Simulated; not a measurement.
**ClFH4HfO2Si: molecular dynamics**

Purpose: to follow the molecule's vibrations and see whether its bonds hold. The start is relaxed first. Runs: 166 steps of 1 fs under a Langevin thermostat at 300 K; 166 steps of 0.5 fs at constant energy, with velocities drawn for 300 K; 166 steps of 0.25 fs under a Nosé-Hoover thermostat at 300 K.

All numbers below are computed with an electronic-structure code (RKS PBE/def2-SVP).

### Step 1. The system as given

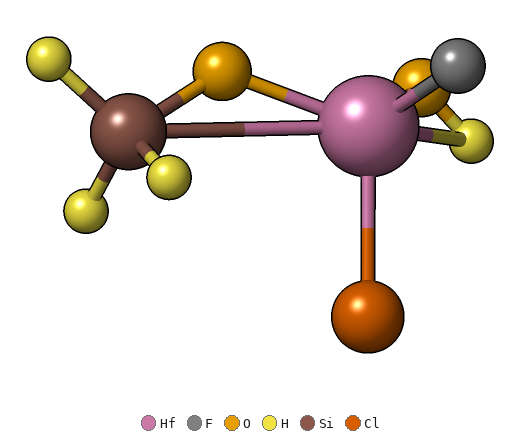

The starting structure, seen from a chosen angle (hafnium pink, fluorine grey, oxygen amber, hydrogen yellow, silicon brown, chlorine orange).

Structure file:

```xyz
10

Hf    0.0000    0.0000    0.0000
F     0.0000    0.0000    1.9800
O     1.9520    0.0000   -0.6893
H     2.2684   -0.9521   -0.8060
O    -0.9750    1.6891   -0.6893
Si   -2.5839    1.7445   -1.1695
H    -3.3961    0.9604   -0.2437
H    -3.0456    3.1296   -1.1677
H    -2.7103    1.1918   -2.5149
Cl   -1.1869   -2.0563   -0.8392
```

### Step 2. Relaxing the start

File input.yaml:

```yaml
crystal:
  periodic: [false, false, false]
  atoms:
    - { symbol: Hf, position_ang: [0.0, 0.0, 0.0] }
    - { symbol: F, position_ang: [0.0, 0.0, 1.98] }
    - { symbol: O, position_ang: [1.952, 0.0, -0.6893] }
    - { symbol: H, position_ang: [2.2684, -0.9521, -0.806] }
    - { symbol: O, position_ang: [-0.975, 1.6891, -0.6893] }
    - { symbol: Si, position_ang: [-2.5839, 1.7445, -1.1695] }
    - { symbol: H, position_ang: [-3.3961, 0.9604, -0.2437] }
    - { symbol: H, position_ang: [-3.0456, 3.1296, -1.1677] }
    - { symbol: H, position_ang: [-2.7103, 1.1918, -2.5149] }
    - { symbol: Cl, position_ang: [-1.1869, -2.0563, -0.8392] }
basis:
  gaussian: { orbitals: def2-SVP }
hamiltonian:
  xc: pbe
relax:
  f_tol: 0.02
  max_steps: 40
```

On the command line:

```
$ dft run input.yaml --threads 4 --pin off --max-ram 5120MiB --backend cpu --events-out ev --progress --plain --runs-dir out
```

Output, shortened:

```text
Warning: RAYON_NUM_THREADS=4 ignored (pool sized by the plan → 4); use --threads N
[...]
Functional definition: PBE
[...]
1371 factors; their error is unknown
[...]
mean field -28564.01256664 eV, -1049.7081004410 hartree, gradient 5.6e-5 eV, S^2 0.000000; 0 other end points of the search recorded, 0 dependent functions left out
[...]
reference -28564.01264246 eV, -1049.7081032271 hartree; 36, 36 occupied and 94, 94 virtual orbitals, 1371 factors
relax step   1: F+E_penalty+E_count = -28564.01256664 eV  Δ(F+E_penalty+E_count) = +0.000e0 eV  max|allowed force component| = 2.122e0 eV/Å  Δτ_max = 0.0000 Å  (30 SCF iters, accepted)
[...]
relax step   4: F+E_penalty+E_count = -28564.74041910 eV  Δ(F+E_penalty+E_count) = -8.752e-2 eV  max|allowed force component| = 2.915e-1 eV/Å  Δτ_max = 0.2000 Å  (36 SCF iters, accepted)
[...]
relax step   7: F+E_penalty+E_count = -28564.85868214 eV  Δ(F+E_penalty+E_count) = -5.389e-2 eV  max|allowed force component| = 1.902e-1 eV/Å  Δτ_max = 0.1998 Å  (37 SCF iters, accepted)
[...]
relax step  10: F+E_penalty+E_count = -28564.89234049 eV  Δ(F+E_penalty+E_count) = -7.125e-3 eV  max|allowed force component| = 1.004e-1 eV/Å  Δτ_max = 0.0974 Å  (30 SCF iters, accepted)
[...]
relax step  13: F+E_penalty+E_count = -28564.89939186 eV  Δ(F+E_penalty+E_count) = -3.302e-4 eV  max|allowed force component| = 5.670e-2 eV/Å  Δτ_max = 0.0696 Å  (30 SCF iters, accepted)
[...]
relax step  14: F+E_penalty+E_count = -28564.89943757 eV  Δ(F+E_penalty+E_count) = -4.570e-5 eV  max|allowed force component| = 5.823e-2 eV/Å  Δτ_max = 0.0220 Å  (31 SCF iters, accepted)
[...]
relax step  15: F+E_penalty+E_count = -28564.90011155 eV  Δ(F+E_penalty+E_count) = -6.740e-4 eV  max|allowed force component| = 1.183e-2 eV/Å  Δτ_max = 0.0192 Å  (31 SCF iters, accepted)
1371 factors; their error is unknown
[...]
mean field -28564.90011155 eV, -1049.7407171148 hartree, gradient 7.6e-6 eV, S^2 0.000000; 1 other end points of the search recorded, 0 dependent functions left out
[...]
reference -28564.90018801 eV, -1049.7407199245 hartree; 36, 36 occupied and 94, 94 virtual orbitals, 1371 factors
Total energy: -28564.90018801 eV, -1049.7407199245 hartree
Atom 0 at    -0.095162    -0.441743     0.122162 Å, force     0.003861    -0.002451    -0.004405 eV/Å
Atom 1 at     0.066649    -0.078049     2.003729 Å, force     0.000904     0.000821     0.005238 eV/Å
Atom 2 at     1.588516    -0.103552    -0.731803 Å, force    -0.003613     0.002684    -0.001332 eV/Å
Atom 3 at     2.397993     0.148861    -1.192869 Å, force     0.001985    -0.001802     0.000702 eV/Å
Atom 4 at    -1.458479     0.743132    -0.596577 Å, force    -0.011830     0.006930    -0.002127 eV/Å
Atom 5 at    -2.600694     1.798444    -1.238185 Å, force     0.009095    -0.007065     0.003692 eV/Å
Atom 6 at    -3.924593     1.574984    -0.563029 Å, force    -0.000940     0.000567    -0.001102 eV/Å
Atom 7 at    -2.154157     3.216288    -1.010742 Å, force     0.000482     0.000535    -0.000269 eV/Å
Atom 8 at    -2.740228     1.550504    -2.714566 Å, force    -0.000264     0.000012    -0.000003 eV/Å
Atom 9 at    -0.757245    -2.701868    -0.217720 Å, force     0.000319    -0.000232    -0.000395 eV/Å
Dipole moment:     0.277551     0.411832    -0.386046 e Å
```

Run time: 31 s. Hardware: 4 threads of Intel Xeon Platinum 8259CL at 2.50GHz (Skylake/Cascade Lake), shared host; peak memory 0.21 GiB.

Relaxation path:

| step | energy from step 1 (eV) | largest force component (eV/Å) |
| --- | --- | --- |
| 1 | 0.0000 | 2.1224 |
| 2 | -0.5195 | 1.2066 |
| 3 | -0.6403 | 0.8885 |
| 4 | -0.7279 | 0.2915 |
| 5 | -0.7397 | 1.4583 |
| 6 | -0.7922 | 0.5495 |
| 7 | -0.8461 | 0.1902 |
| 8 | -0.8726 | 0.0910 |
| 9x | -0.8508 | 1.5331 |
| 10 | -0.8798 | 0.1004 |
| 11 | -0.8827 | 0.3564 |
| 12 | -0.8865 | 0.0518 |
| 13 | -0.8868 | 0.0567 |
| 14 | -0.8869 | 0.0582 |
| 15 | -0.8875 | 0.0118 |

Step 1 is the start. 1 step was tried and not accepted (9; marked x where the table lists them).

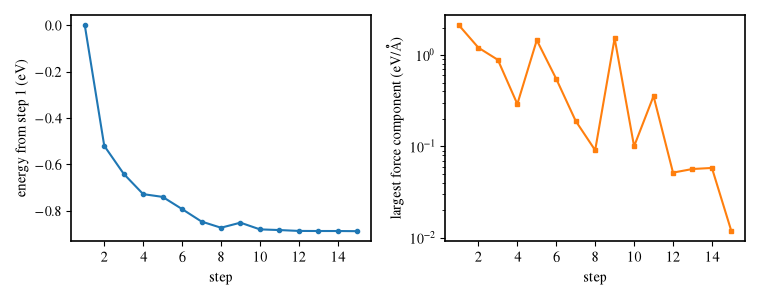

Energy and largest force along the relaxation.

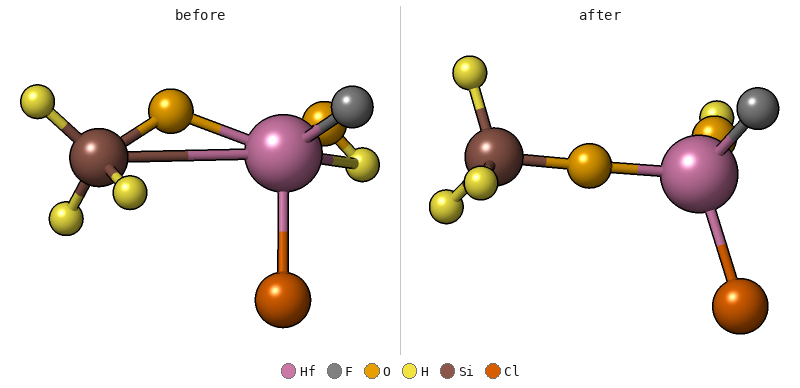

The structure before (left) and after (right), drawn at the same scale.

After: Bond lengths: Hf1–F2 1.923 Å, Hf1–O3 1.918 Å, O3–H4 0.965 Å, Hf1–O5 1.944 Å, O5–Si6 1.682 Å, Si6–H7 1.503 Å, Si6–H8 1.504 Å, Si6–H9 1.504 Å, Hf1–Cl10 2.380 Å. Angles: F2–Hf1–O3 109.2°, F2–Hf1–O5 107.8°, F2–Hf1–Cl10 110.0°, O3–Hf1–O5 110.1°, O3–Hf1–Cl10 110.4°, O5–Hf1–Cl10 109.3°, Hf1–O3–H4 174.3°, Hf1–O5–Si6 178.2°, O5–Si6–H7 109.5°, O5–Si6–H8 109.4°, O5–Si6–H9 109.5°, H7–Si6–H8 109.5°, H7–Si6–H9 109.6°, H8–Si6–H9 109.4°.

Pairs that crossed the distance rule for bonds on the way: moved apart Hf1–Si6.

### Step 3. Run 1

166 steps of 1 fs under a Langevin thermostat at 300 K, from the relaxed start. H is given a mass of 3.016 u.

File input.yaml:

```yaml
crystal:
  periodic: [false, false, false]
  atoms:
    - { symbol: Hf, position_ang: [-0.095162, -0.441743, 0.122162] }
    - { symbol: F, position_ang: [0.066649, -0.078049, 2.003729] }
    - { symbol: O, position_ang: [1.588516, -0.103552, -0.731803] }
    - { symbol: H, position_ang: [2.397993, 0.148861, -1.192869] }
    - { symbol: O, position_ang: [-1.458479, 0.743132, -0.596577] }
    - { symbol: Si, position_ang: [-2.600694, 1.798444, -1.238185] }
    - { symbol: H, position_ang: [-3.924593, 1.574984, -0.563029] }
    - { symbol: H, position_ang: [-2.154157, 3.216288, -1.010742] }
    - { symbol: H, position_ang: [-2.740228, 1.550504, -2.714566] }
    - { symbol: Cl, position_ang: [-0.757245, -2.701868, -0.21772] }
basis:
  gaussian: { orbitals: def2-SVP }
hamiltonian:
  xc: pbe
md:
  timestep: 1.0
  n_steps: 166
  ensemble: nvt_langevin
  temperature: 300.0
  initial_velocities: maxwell_boltzmann
  seed: 10398
  friction: 0.02
  masses: [{ species: H, mass: 3.016 }]
```

On the command line:

```
$ dft run input.yaml --threads 4 --pin off --max-ram 5120MiB --backend cpu --events-out ev --progress --plain --runs-dir out
```

Output, shortened:

```text
Warning: RAYON_NUM_THREADS=4 ignored (pool sized by the plan → 4); use --threads N
[...]
Functional definition: PBE
[...]
1371 factors; their error is unknown
[...]
mean field -28564.90010484 eV, -1049.7407168681 hartree, gradient 3.4e-5 eV, S^2 0.000000; 0 other end points of the search recorded, 0 dependent functions left out
[...]
reference -28564.90018143 eV, -1049.7407196829 hartree; 36, 36 occupied and 94, 94 virtual orbitals, 1371 factors
md step     0: t =     0.00 fs  T =   270.0 K  F+E_penalty+E_count = -28564.90010484 eV  E_kin = 0.349002 eV  (30 SCF iters)
[...]
md step    20: t =    20.00 fs  T =   154.9 K  F+E_penalty+E_count = -28564.70256656 eV  E_kin = 0.200212 eV  (31 SCF iters)
[...]
md step    40: t =    40.00 fs  T =   199.6 K  F+E_penalty+E_count = -28564.69839064 eV  E_kin = 0.257965 eV  (32 SCF iters)
[...]
md step    60: t =    60.00 fs  T =   237.8 K  F+E_penalty+E_count = -28564.62230672 eV  E_kin = 0.307358 eV  (32 SCF iters)
[...]
md step    80: t =    80.00 fs  T =   176.1 K  F+E_penalty+E_count = -28564.59381287 eV  E_kin = 0.227624 eV  (31 SCF iters)
md step    81: t =    81.00 fs  T =   160.2 K  F+E_penalty+E_count = -28564.58862967 eV  E_kin = 0.207019 eV  (32 SCF iters)
md step    82: t =    82.00 fs  T =   162.5 K  F+E_penalty+E_count = -28564.58642552 eV  E_kin = 0.210080 eV  (31 SCF iters)
```

### Step 4. More of the same log: dynamics from the start

Output, continued, shortened:

```text
md step    83: t =    83.00 fs  T =   167.7 K  F+E_penalty+E_count = -28564.58740610 eV  E_kin = 0.216753 eV  (32 SCF iters)
[...]
md step   104: t =   104.00 fs  T =   227.7 K  F+E_penalty+E_count = -28564.71281791 eV  E_kin = 0.294328 eV  (31 SCF iters)
[...]
md step   125: t =   125.00 fs  T =   335.2 K  F+E_penalty+E_count = -28564.66565446 eV  E_kin = 0.433319 eV  (34 SCF iters)
[...]
md step   146: t =   146.00 fs  T =   323.6 K  F+E_penalty+E_count = -28564.75933828 eV  E_kin = 0.418323 eV  (32 SCF iters)
[...]
md step   165: t =   165.00 fs  T =   338.0 K  F+E_penalty+E_count = -28564.65178600 eV  E_kin = 0.436902 eV  (32 SCF iters)
[...]
md step   166: t =   166.00 fs  T =   379.7 K  F+E_penalty+E_count = -28564.66236174 eV  E_kin = 0.490840 eV  (31 SCF iters)
Total energy: -28564.66243816 eV, -1049.7319827789 hartree
Atom 0 at    -0.035551    -0.334627     0.092428 Å, force    -1.176928    -0.411567    -0.365657 eV/Å
Atom 1 at     0.054969     0.091126     1.936713 Å, force     0.054064     0.396680     0.764119 eV/Å
Atom 2 at     1.672718    -0.169718    -0.687970 Å, force     1.131799     0.187106    -0.506319 eV/Å
Atom 3 at     2.570717    -0.147608    -1.050683 Å, force    -0.163738     0.021406     0.050157 eV/Å
Atom 4 at    -1.421713     0.692194    -0.844965 Å, force    -0.146096     0.993669     0.063339 eV/Å
Atom 5 at    -2.412500     1.903167    -1.550457 Å, force     0.578478    -0.939730    -0.987185 eV/Å
Atom 6 at    -3.689935     2.040307    -0.764589 Å, force     0.270652     0.373880     0.190160 eV/Å
Atom 7 at    -1.613204     3.186172    -1.963019 Å, force    -0.516983    -0.637603     0.667750 eV/Å
Atom 8 at    -2.846006     1.287720    -2.878235 Å, force     0.033268     0.250976     0.203385 eV/Å
Atom 9 at    -0.653629    -2.611918     0.078596 Å, force    -0.064517    -0.234817    -0.079750 eV/Å
Dipole moment:     0.372985     0.471629    -0.326240 e Å
```

It took 4.7 min on 4 threads of Intel Xeon Platinum 8259CL at 2.50GHz (Skylake/Cascade Lake), shared host; peak memory 0.21 GiB.

### Step 5. Frames and traces

The trajectory, every 12 steps (energies from step 0):

| time (fs) | T (K) | potential energy change (meV/atom) |
| --- | --- | --- |
| 0.0 | 270 | 0.0 |
| 12.0 | 187 | 10.6 |
| 24.0 | 285 | 12.8 |
| 36.0 | 247 | 15.4 |
| 48.0 | 147 | 33.5 |
| 60.0 | 238 | 27.8 |
| 72.0 | 221 | 30.1 |
| 84.0 | 159 | 30.9 |
| 96.0 | 217 | 21.7 |
| 108.0 | 275 | 22.5 |
| 120.0 | 337 | 20.2 |
| 132.0 | 227 | 23.4 |
| 144.0 | 341 | 12.1 |
| 156.0 | 277 | 22.8 |
| 166.0 | 380 | 23.8 |

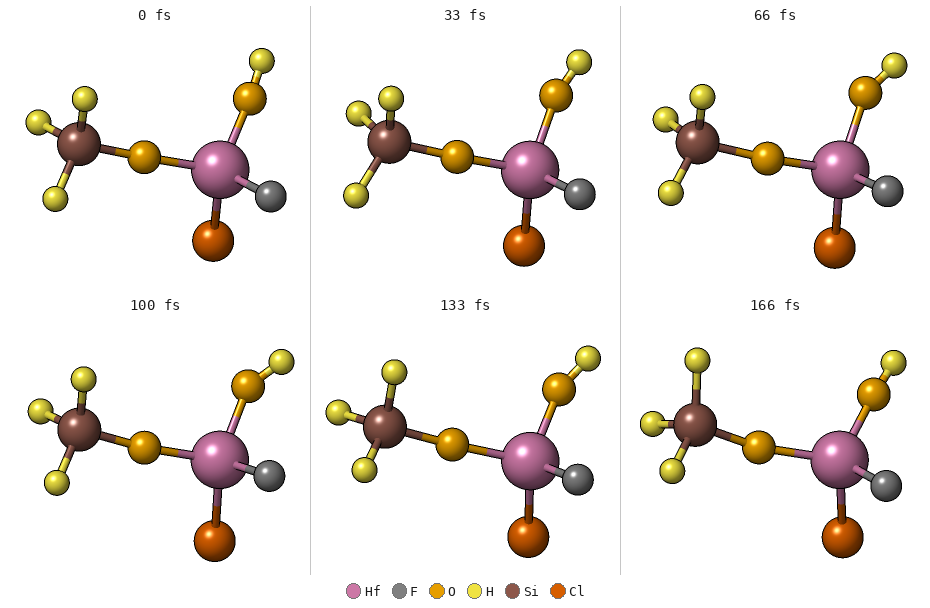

Six frames of the run, seen from a chosen angle. Sticks join atoms within a bonding distance in each frame.

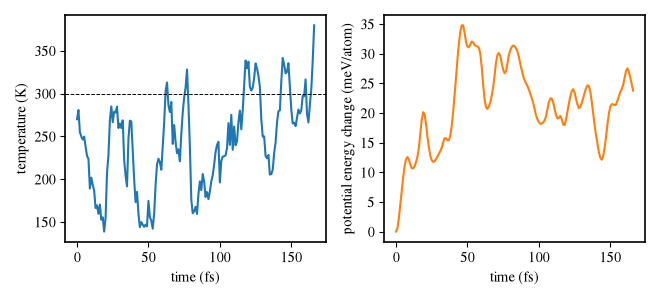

Traces against time; each panel has its own scale. The dashed line is the set temperature.

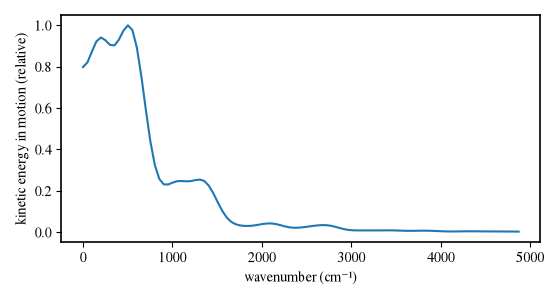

Power spectrum of the mass-weighted velocities; a run of 166 fs resolves no finer than about 400 cm⁻¹.

Maxima of the velocity power spectrum (cm⁻¹, relative height; resolution about 400 cm⁻¹): 200 (94), 500 (100), 1310 (25).

### Step 6. Snapshots as a file

Positions (Å) and forces (eV/Å):

```xyz
10
time_fs=21.0 T=208 dE=0.1817
Hf   -0.096   -0.435    0.131    0.024   -0.653   -0.801
F     0.099   -0.063    1.969    0.117    0.150    0.963
O     1.556   -0.036   -0.755   -0.897   -0.292    0.347
H     2.436    0.129   -1.064    0.958    0.206   -0.361
O    -1.414    0.823   -0.515    0.167   -0.640   -0.054
Si   -2.517    1.768   -1.309    0.274    1.262    0.793
H    -3.857    1.568   -0.801   -1.009   -0.329    0.483
H    -2.139    3.180   -0.953   -0.006    0.105   -0.241
H    -2.606    1.577   -2.738    0.253   -0.262   -1.153
Cl   -0.782   -2.738   -0.165    0.120    0.452    0.024
10
time_fs=42.0 T=185 dE=0.2599
Hf   -0.067   -0.430    0.125   -0.070    0.704    0.625
F     0.096   -0.006    2.029   -0.013   -0.293   -0.892
O     1.579    0.102   -0.762   -0.362   -0.392    0.276
H     2.520    0.267   -0.915   -0.052    0.011   -0.034
O    -1.428    0.813   -0.518   -0.034   -0.221    0.530
Si   -2.557    1.821   -1.285    1.717   -0.284   -0.139
H    -3.904    1.649   -0.801   -1.065   -0.372    0.300
H    -2.225    3.258   -1.125    0.163    0.346    0.147
H    -2.259    1.420   -2.671   -0.501    0.069   -0.764
Cl   -0.800   -2.725   -0.085    0.215    0.432   -0.048
10
time_fs=62.0 T=303 dE=0.2232
Hf   -0.067   -0.440    0.135   -0.094    0.948    0.172
F     0.092    0.042    1.985    0.119   -0.197    0.020
O     1.568    0.136   -0.746   -0.233   -0.426    0.147
H     2.528    0.216   -0.814    0.075    0.051   -0.075
O    -1.438    0.808   -0.437   -0.777    0.333   -0.612
Si   -2.568    1.801   -1.287    0.502   -1.000   -0.054
H    -3.985    1.639   -0.682    0.655   -0.065   -0.430
H    -2.155    3.226   -1.106    0.018    0.131   -0.061
H    -2.431    1.380   -2.800   -0.356    0.344    0.997
Cl   -0.837   -2.690   -0.006    0.090   -0.118   -0.105
10
time_fs=83.0 T=168 dE=0.3127
Hf   -0.062   -0.441    0.147   -1.279   -0.539    0.189
F     0.140    0.141    1.931    0.110    0.038    0.812
O     1.553    0.100   -0.670    0.851   -0.072   -0.505
H     2.490    0.299   -0.577    0.331    0.122   -0.134
O    -1.425    0.767   -0.506    0.750   -0.952    0.247
Si   -2.458    1.752   -1.282   -2.484    1.481   -0.412
H    -3.892    1.712   -0.665    0.770   -0.213   -0.181
H    -2.063    3.195   -1.073    0.230   -0.122   -0.219
H    -2.707    1.434   -2.751    0.428   -0.029    0.260
Cl   -0.879   -2.719    0.061    0.294    0.286   -0.057
10
time_fs=104.0 T=228 dE=0.1873
Hf   -0.063   -0.429    0.140    0.052   -0.061    1.131
F     0.190    0.209    1.979   -0.188   -0.448   -0.915
O     1.626   -0.004   -0.716    0.004   -0.167    0.096
H     2.512    0.287   -0.443   -0.031   -0.018   -0.150
O    -1.417    0.703   -0.627    0.104    0.195   -0.009
Si   -2.469    1.815   -1.326    0.203   -0.035   -0.365
H    -3.768    1.625   -0.583    0.019    0.307   -0.190
H    -1.892    3.238   -1.284   -0.283   -0.450    0.183
H    -2.562    1.426   -2.791   -0.207    0.133    0.220
Cl   -0.859   -2.728    0.044    0.327    0.544    0.000
10
time_fs=124.0 T=318 dE=0.2402
Hf   -0.048   -0.408    0.153   -0.010    0.629   -2.159
F     0.181    0.156    1.919    0.091    0.385    1.490
O     1.655   -0.056   -0.747   -0.051   -0.135    0.364
H     2.588    0.212   -0.637   -0.409   -0.128   -0.101
O    -1.380    0.751   -0.716   -0.093   -0.218    0.016
Si   -2.467    1.841   -1.454    0.094   -1.432    0.722
H    -3.701    1.929   -0.564    0.068   -0.168   -0.487
H    -1.823    3.111   -1.400    0.618    1.539   -0.036
H    -2.653    1.491   -2.908   -0.280   -0.131    0.171
Cl   -0.768   -2.656    0.039   -0.028   -0.340    0.019
10
time_fs=145.0 T=334 dE=0.1271
Hf   -0.028   -0.374    0.132   -0.057    1.122    0.431
F     0.134    0.138    2.002   -0.092   -0.108   -0.592
O     1.675   -0.121   -0.714    0.076   -0.029    0.038
H     2.614    0.064   -0.850   -0.017   -0.018   -0.059
O    -1.361    0.753   -0.779   -0.183   -0.019   -0.017
Si   -2.398    1.879   -1.499   -0.514    0.009    0.541
H    -3.694    2.141   -0.736    0.373   -0.308    0.126
H    -1.721    3.188   -1.551    0.386    0.415   -0.092
H    -2.883    1.519   -2.858    0.216   -0.331   -0.307
Cl   -0.693   -2.603    0.073   -0.189   -0.732   -0.069
10
time_fs=166.0 T=380 dE=0.2377
Hf   -0.036   -0.335    0.092   -1.177   -0.412   -0.366
F     0.055    0.091    1.937    0.054    0.397    0.764
O     1.673   -0.170   -0.688    1.132    0.187   -0.506
H     2.571   -0.148   -1.051   -0.164    0.021    0.050
O    -1.422    0.692   -0.845   -0.146    0.994    0.063
Si   -2.413    1.903   -1.550    0.579   -0.940   -0.987
H    -3.690    2.040   -0.765    0.271    0.374    0.190
H    -1.613    3.186   -1.963   -0.517   -0.638    0.668
H    -2.846    1.288   -2.878    0.033    0.251    0.203
Cl   -0.654   -2.612    0.079   -0.065   -0.235   -0.080
```

Reading of run 1. Against a set 300 K the second half averages 262 K with a spread of 50 K. The bonding pattern survives the run.

### Step 7. Run 2

166 steps of 0.5 fs at constant energy, with velocities drawn for 300 K, from the relaxed start. H is given a mass of 2.014 u.

Edit input.yaml of step 3 so:

```diff
@@ -18,9 +18,8 @@
 md:
-  timestep: 1.0
+  timestep: 0.5
   n_steps: 166
-  ensemble: nvt_langevin
+  ensemble: nve
   temperature: 300.0
   initial_velocities: maxwell_boltzmann
-  seed: 10398
-  friction: 0.02
-  masses: [{ species: H, mass: 3.016 }]
+  seed: 530284
+  masses: [{ species: H, mass: 2.014 }]
```

On the command line:

```
$ dft run input.yaml --threads 4 --pin off --max-ram 5120MiB --backend cpu --events-out ev --progress --plain --runs-dir out
```

Output, shortened:

```text
Warning: RAYON_NUM_THREADS=4 ignored (pool sized by the plan → 4); use --threads N
[...]
Functional definition: PBE
[...]
1371 factors; their error is unknown
[...]
mean field -28564.90010484 eV, -1049.7407168681 hartree, gradient 3.4e-5 eV, S^2 0.000000; 0 other end points of the search recorded, 0 dependent functions left out
[...]
reference -28564.90018143 eV, -1049.7407196829 hartree; 36, 36 occupied and 94, 94 virtual orbitals, 1371 factors
md step     0: t =     0.00 fs  T =   300.0 K  F+E_penalty+E_count = -28564.90010484 eV  E_kin = 0.310224 eV  conserved = -28564.58988084 eV  (30 SCF iters)
[...]
md step    20: t =    10.00 fs  T =   218.2 K  F+E_penalty+E_count = -28564.81549978 eV  E_kin = 0.225682 eV  conserved = -28564.58981773 eV  (31 SCF iters)
[...]
md step    40: t =    20.00 fs  T =   204.7 K  F+E_penalty+E_count = -28564.80149754 eV  E_kin = 0.211706 eV  conserved = -28564.58979160 eV  (32 SCF iters)
[...]
md step    60: t =    30.00 fs  T =   220.8 K  F+E_penalty+E_count = -28564.81812144 eV  E_kin = 0.228295 eV  conserved = -28564.58982675 eV  (32 SCF iters)
[...]
md step    80: t =    40.00 fs  T =   139.5 K  F+E_penalty+E_count = -28564.73399245 eV  E_kin = 0.144288 eV  conserved = -28564.58970486 eV  (32 SCF iters)
md step    81: t =    40.50 fs  T =   143.3 K  F+E_penalty+E_count = -28564.73789787 eV  E_kin = 0.148169 eV  conserved = -28564.58972866 eV  (32 SCF iters)
md step    82: t =    41.00 fs  T =   147.3 K  F+E_penalty+E_count = -28564.74202309 eV  E_kin = 0.152270 eV  conserved = -28564.58975337 eV  (32 SCF iters)
```

(Part 1 of 2 ends here.)
